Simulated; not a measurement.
# MoS2: single-point calculation

MoS2 (slab, 3 atoms in the cell), computed with DFT PBE+D3(BJ), scalar-relativistic, plane waves, PAW, PAW set soft_1, no spin polarisation.

Figures and captions count atoms from 1; the log counts them from 0 in places.

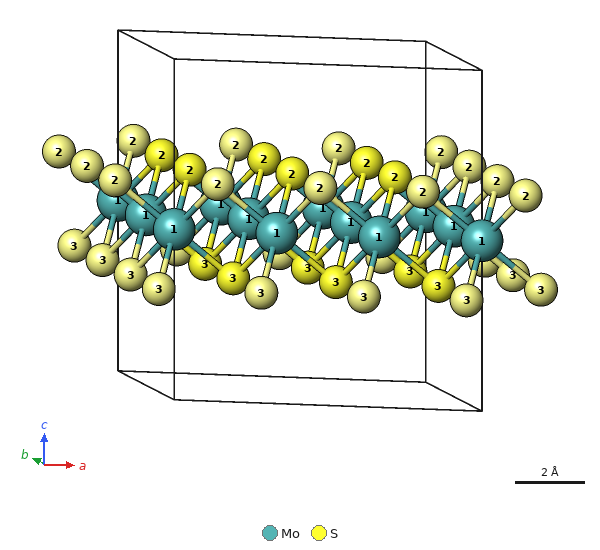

Fig. 1: The input geometry (ball-and-stick view of the 3 × 2 repeat of the cell, with the vacuum cut short, seen slightly off an axis; neighbours outside the cell are drawn fainter; atoms are numbered from 1 in the order of the input). An atom can appear more than once, as a periodic image. Near neighbours in the periodic cell (some may lie outside the picture): Mo has 6 S at 2.33 Å; S has 3 Mo at 2.33 Å.

Results in brief

```json
{"quantity": "outcome", "value": "converged"}
{"quantity": "electrons treated", "value": "26"}
{"quantity": "free energy", "value": "−6762.6502 eV"}
{"quantity": "work function, top face", "value": "4.92 eV"}
{"quantity": "work function, bottom face", "value": "4.92 eV"}
{"quantity": "Fermi energy", "value": "−4.919 eV"}
{"quantity": "gap on the k-point mesh", "value": "none (metallic)"}
{"quantity": "work function (upper face)", "value": "4.92 eV"}
{"quantity": "largest force (length of the vector)", "value": "2.347 eV/Å"}
{"quantity": "hardware", "value": "2 threads of Arm Neoverse V1, 24 GiB of memory available, shared host"}
{"quantity": "wall time", "value": "6.6 s (CPU time 13 s)"}
{"quantity": "peak memory", "value": "0.51 GiB"}
```

Remarks

The program warns: the exchange-correlation potential is rough where the density is thin.

Input file
```yaml
crystal:
  lattice:
    - [3.083, 0.0, 0.0]
    - [-1.5415, 2.6699563199, 0.0]
    - [0.0, 0.0, 32.0]
  atoms:
    - { symbol: Mo, position: [0.0, 0.0, 0.5] }
    - { symbol: S, position: [0.3333333333, 0.6666666667, 0.54703125] }
    - { symbol: S, position: [0.6666666667, 0.3333333333, 0.45296875] }
  periodic: [true, true, false]
basis:
  ecutwfc: 420
kpoints:
  mp_grid: { grid: [15, 15, 1] }
hamiltonian:
  xc: pbe
  pseudopotentials: { kind: paw, paw: { folder: soft_1 } }
  dispersion: d3bj
scf:
  occupations: { method: gaussian, width: 0.1 }
output:
  forces: true
  stress: true
  eigenvalues: true
  write_density: true
  write_potential: true
  elf: true
  volumetric_format: npy
```

Command:
```bash
dft run input.yaml --threads 2 --pin off --max-ram 6144MiB --backend cpu --events-out ev --progress --plain --runs-dir out
```

What the program printed
```
Engine: dft, aarch64-unknown-linux-gnu
Pseudopotentials: kind: paw
Pseudopotential: Mo, paw, valence charge 14, recommended cutoff 420 eV (normal), [file]
Pseudopotential: S, paw, valence charge 6, recommended cutoff 420 eV (normal), [file]
Functional definition: PBE
  parameter kappa = 0.804
  parameter beta = 0.06672455060314922
  exchange = pbe_x(kappa = kappa, mu = beta*pi^2/3)
  correlation = pbe_c(beta = beta)
Crystal: 3 atoms, lattice volume = 263.407 Å³
Basis set: ecut = 420 eV, 5135 PW (Γ), exchange–correlation on 48×48×432 points (8 copies of the dense FFT grid, shifted against one another)
Bands: 17, of which v1, the nominal top of the filled ones, is band 13 counted from 1 (12 counted from 0)
Symmetry: 12 space group operations
Space group: P-3m1 (ITA 164), of the structure as read, at distance tolerance 6.4e-5 Å
k-points: 27 of 225
Non-local potential: Mo, projectors of the file, l = 0: 3, l = 1: 2, l = 2: 2, l = 3: 1
Non-local potential: S, projectors of the file, l = 0: 2, l = 1: 2, l = 2: 1
PAW form: soft (Blöchl's): semilocal exchange-correlation on the pseudo side does not see the compensation charge
PAW one-centre angular grid: Mo, 590 points (default); XC on 64 Gauss nodes
PAW one-centre angular grid: S, 110 points (default); XC on 64 Gauss nodes
Initial density: superposition of atomic densities (neutral atoms: chi_scale 0, normalization atom)
Initial wavefunctions: pseudopotential atomic-orbital guess
Functional: x = pbe(κ = 0.804, μ = 0.2195149727645171), c = pbe(β = 0.06672455060314922)
SCF iter   1: F=—  HF=-6763.996173 eV  |F-HF|=—  |Δ(HF+E_count)|=         —  Δρ=3.83e-2  dr2=5.62e0  ethr=3.10e-3  ⟨swp⟩=18.0  Hψ=5511  notcnv=0
preconditioner: auto → LDOS  [metal: Δε(μ)=0.039 eV  Ē_g=9.274 eV  σ=0.100 eV  W_gap=0.21  n_scr=18 (ndim 8)  ℏωp=9.7 eV  f_vac=0.776  D(μ)=0.86/eV (n_scr^D=6)  β→1.0]
SCF iter   2: F=—  HF=-6763.478216 eV  |F-HF|=—  |Δ(HF+E_count)|=   5.18e-1  Δρ=3.29e-2  dr2=3.92e0  ethr=3.10e-3  ⟨swp⟩=5.3  Hψ=1810  notcnv=0  defer=1
SCF iter   3: F=—  HF=-6762.667127 eV  |F-HF|=—  |Δ(HF+E_count)|=   8.11e-1  Δρ=5.31e-3  dr2=1.29e-1  ethr=3.10e-3  ⟨swp⟩=4.2  Hψ=1432  notcnv=0  defer=1
SCF iter   4: F=—  HF=-6762.650658 eV  |F-HF|=—  |Δ(HF+E_count)|=   1.65e-2  Δρ=1.07e-3  dr2=4.81e-3  ethr=4.95e-4  ⟨swp⟩=3.6  Hψ=1068  notcnv=0  defer=1
SCF iter   5: F=—  HF=-6762.649898 eV  |F-HF|=—  |Δ(HF+E_count)|=   7.60e-4  Δρ=3.69e-4  dr2=3.62e-4  ethr=1.85e-5  ⟨swp⟩=3.4  Hψ=1055  notcnv=0  defer=1
SCF iter   6: F=—  HF=-6762.649996 eV  |F-HF|=—  |Δ(HF+E_count)|=   9.85e-5  Δρ=6.35e-5  dr2=6.46e-6  ethr=1.39e-6  ⟨swp⟩=3.9  Hψ=1109  notcnv=0  defer=1
SCF iter   7: F=—  HF=-6762.650149 eV  |F-HF|=—  |Δ(HF+E_count)|=   1.52e-4  Δρ=2.02e-5  dr2=1.10e-6  ethr=2.48e-8  ⟨swp⟩=3.9  Hψ=1156  notcnv=0  defer=1
SCF iter   8: F=-6762.650151 eV  HF=-6762.650151 eV  |F-HF|=2.37e-8  |Δ(HF+E_count)|=   2.10e-6  Δρ=2.93e-6  dr2=2.93e-8  ethr=3.85e-10  ⟨swp⟩=21.0  Hψ=6493  notcnv=0
SCF 1 converged in 8 iterations: F = -6762.650151 eV  dr2 = 2.93e-8
  greatest PAW one-centre occupation: 0.999 electrons in one spin orbital (limit 2), on the Mo atom at site 0 (counted from 0), in its partial waves of l = 0
```

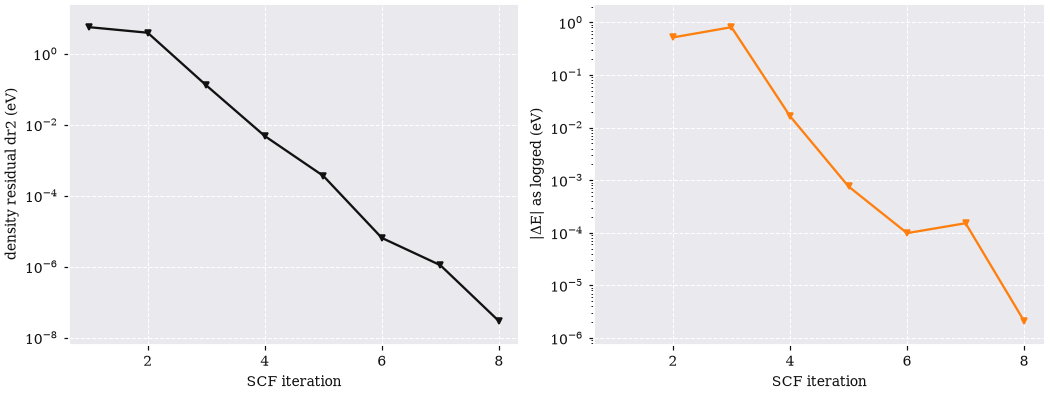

Fig. 2: Convergence of the self-consistent field: density residual dr2 and size of the energy change against the SCF iteration. The residual falls at every step.

```
WARN: The input density's exchange-correlation potential varies sharply where the density is thin. Do not read a vacuum level from v_tot or v_xc, or from such a field of the output density. On a cell that repeats whose density bears no net charge and no dipole along the vacuum's axis use v_es (v_loc + v_h of the components); under efield.dipole_correction with no amplitude use v_es + v_field, which holds any external_charges[].barrier, or the levels of the report's work_function block, which leave it out; under a non-zero efield.amplitude the vacuum is tilted and has no level; on a cell that repeats and bears such a dipole with no correction it is tilted too, and efield.dipole_correction with no amplitude gives each side of its ramp a level where efield: is served; in a cell that repeats whose density bears a net charge (total_charge, or a fill off its count) it is curved and has none; of a slab under crystal.periodic whose density bears no net charge use v_es, which has a level on each side, short of where the two are joined; of another it falls or rises all the way out and has none; of a slab beside external_charges read slab_vacuum_level instead, which it has where they leave it neutral. The grid or the basis barely resolves most such structure, and the values can differ between equally converged runs; as a rule a tighter scf.convergence.dr2_threshold does not remove it. Where the density itself ripples (under the LDA too) a higher basis.ecutwfc lessens it. The files hold the spikes' plane waves up to the density's cutoff. Files: v_tot and the like, and their columns of v_z.tsv (output.write_potential); v_xc and the like, and their columns of v_comp_z.tsv (output.write_potential_components); where files of the output density stand in their place, no point of their own thin density is over the threshold below, and this is of outcome.potential() and, of a run that writes arrays (npy), the arrays of these names. Measured: with its Gaussian average of σ = 0.25 Å subtracted twice, the exchange-correlation potential is over 0.1 eV at 60 of the grid points where the equally averaged density (valence and model cores) is under 1e-3 e/Å³, and 0.127 eV at the most among them, at an averaged density of 5.4e-9 e/Å³. See output.write_potential in the manual, Limitations
SCF converged after 8 iterations
Free energy (F): -6762.650151 eV
Harris-Foulkes:  -6762.650151 eV  (|F-HF|=2.37e-8)
Internal energy: -6762.640954 eV  (E = F + TS)
E sigma→0 (E₀):  -6762.645552 eV
Entropy (-TS):   -0.009196 eV (-3.065 meV/atom)
Fermi energy:    -4.918834 eV
--- Per-component energies (eV) ---
  E_band       = -580.930244
  E_kinetic    = 643.364993
  E_local      = -50898.952651  (includes V_loc(G=0)·N_el)
  E_nonlocal   = 217.775795
  E_hartree    = 25012.853066
  E_xc         = -357.142024
  E_vxc        = -389.309612  (∫ρ·V_xc dr)
  E_paw        = -4429.371688  (= ΣΔE_a)
  E_vpaw       = -179.525175  (= ΣTr[D̂ρ^β])
  E_aug_tail   = 0.000046  (compensation charges beyond the density's cutoff)
  E_ewald      = 23049.850813
  E_disp       = -1.019304  (pairwise vdW)
  E_smearing   = -0.009196  (= −TS)
  E_closure    = -0.000000  (closes the sum)
  Σ components = -6762.650151   (vs F -6762.650151, Δ=0.00e0)
--- Forces (eV/Å), atoms counted from 1 ---
  atom   1  Mo     0.00000000     0.00000000     0.00000000
  atom   2  S      0.00000000     0.00000000     2.34655767
  atom   3  S     -0.00000000    -0.00000000    -2.34655767
  max |Σ_I F_I| component: 0.00e0 eV/Å
--- 2D stress c σ (N/m, compression-positive) ---
        9.762957       0.000000       0.000000
       -0.000000       9.762957       0.000000
        0.000000       0.000000       0.000000
  P = ½ c Tr σ = 9.7630 N/m
--- Band table (eV; the first three rows and the last of 27) ---
  k-point 0: bands = ["-66.7715", "-40.9262", "-40.7356", "-40.7356", "-20.5554", "-19.0754", "-12.0264", "-9.4761", "-9.4761", "-8.1977", "-6.1536", "-6.1536", "-5.9798", "-5.1626", "-5.1626", "-1.2269", "-1.2269"]
  k-point 1: bands = ["-66.7689", "-40.9212", "-40.7598", "-40.7410", "-20.4728", "-19.0570", "-11.9260", "-9.7892", "-9.4258", "-7.9372", "-6.5957", "-6.4452", "-6.0224", "-4.9826", "-4.8728", "-1.5314", "-1.2880"]
  k-point 2: bands = ["-66.7617", "-40.9072", "-40.8276", "-40.7561", "-20.2333", "-19.0037", "-11.6414", "-10.3174", "-9.3038", "-7.8361", "-7.3001", "-6.8897", "-6.1028", "-4.7291", "-4.4391", "-2.0771", "-1.3963"]
  k-point 26: bands = ["-66.7043", "-41.1102", "-41.1102", "-40.7951", "-18.1146", "-18.1146", "-11.3000", "-11.3000", "-10.9394", "-9.1551", "-9.1551", "-8.9917", "-4.4047", "-4.4047", "-4.1704", "-1.3700", "-1.3700"]
```

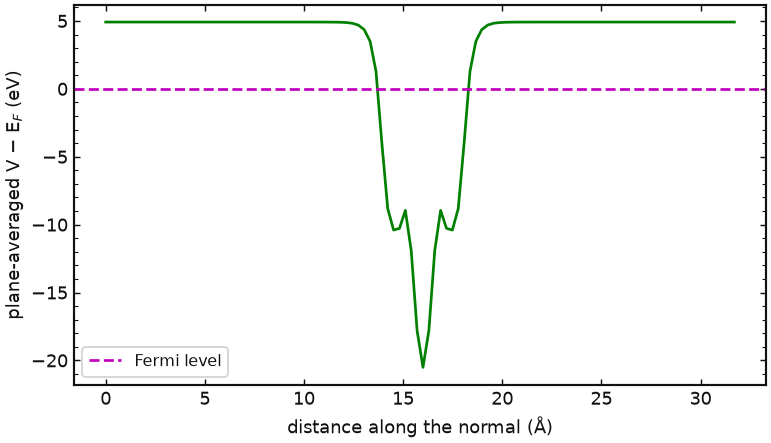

Fig. 3: Plane average of the electrostatic potential energy of an electron across the cell, from the Fermi level. The vacuum level lies 4.92 eV above the Fermi level.

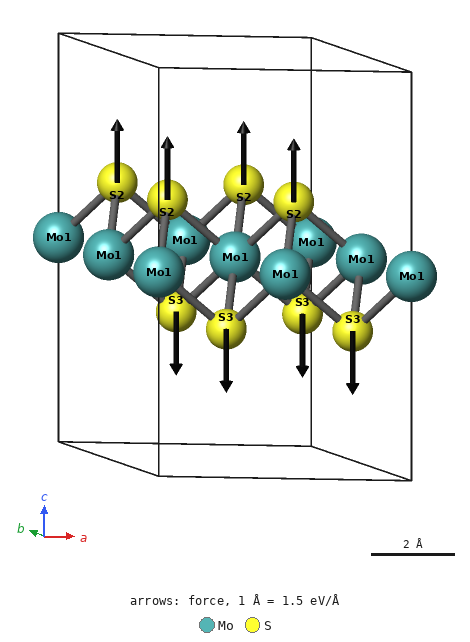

Fig. 4: Forces on the atoms as black arrows (ball-and-stick view of the 2 × 2 repeat of the cell, with the vacuum cut short, seen slightly off an axis; atoms are numbered from 1 in the order of the input). The largest act on S2, S3 (2.35 eV/Å). The geometry is not a stationary point of this energy.

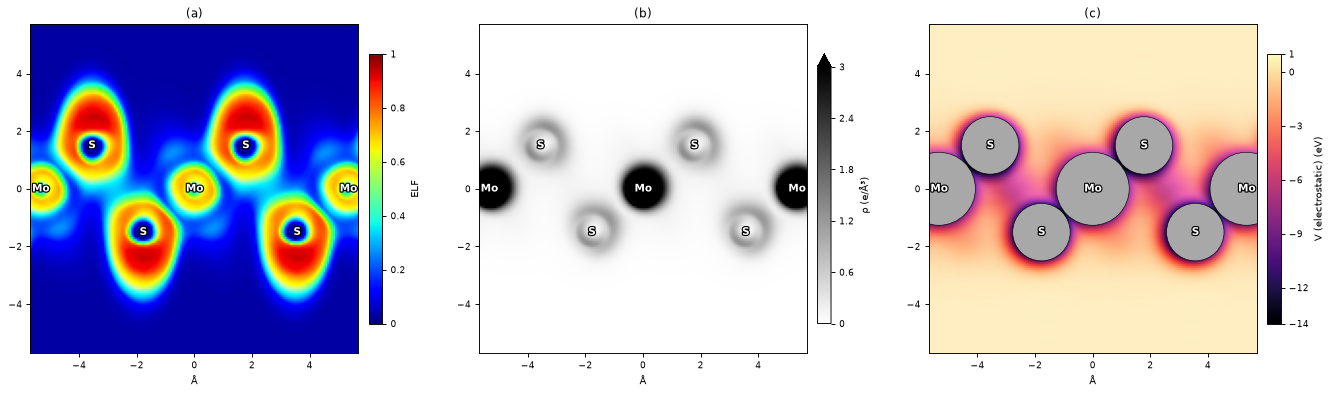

Fig. 5: (a) electron localisation function; (b) valence electron density; (c) electrostatic potential energy of an electron on the (110) plane of the calculation cell, a cut from vacuum to vacuum. Grey discs, where drawn, cover atomic cores. Mo–S (2.33 Å): the density is about 0.66 e/Å³ at the midpoint; the ELF is about 0.40 at the midpoint. The density dies away to nearly zero in the vacuum. The strong features right at Mo lie inside the PAW spheres (semicore, d or f shells) and say nothing about bonding. Core electrons are frozen (PAW), so the fields are smoothed inside the atomic spheres.

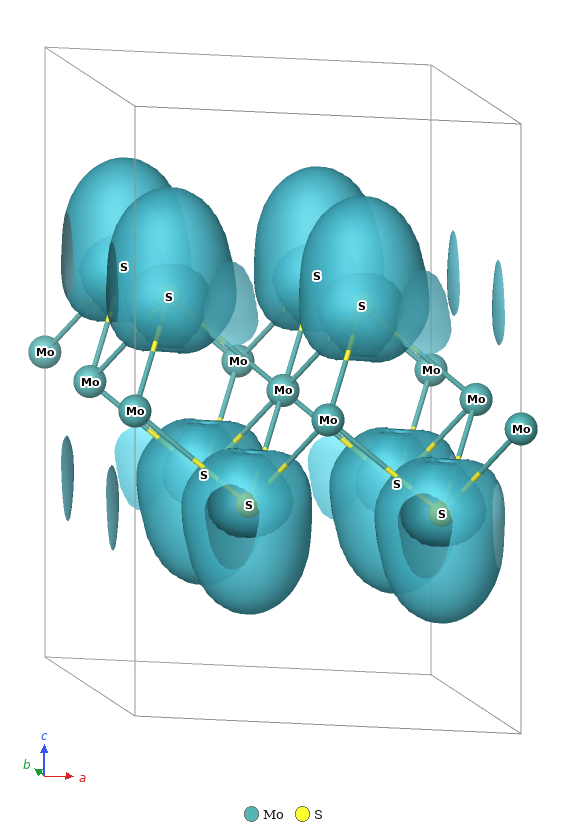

Fig. 6: Isosurface of the electron localisation function at 0.75 (cyan), seen slightly off an axis. Only the valence region is drawn (cores and ρ < 0.01 e/Å³ removed). Sticks mark near contacts. Values along the shortest contacts: Mo–S (2.33 Å): the ELF is about 0.40 at the midpoint.
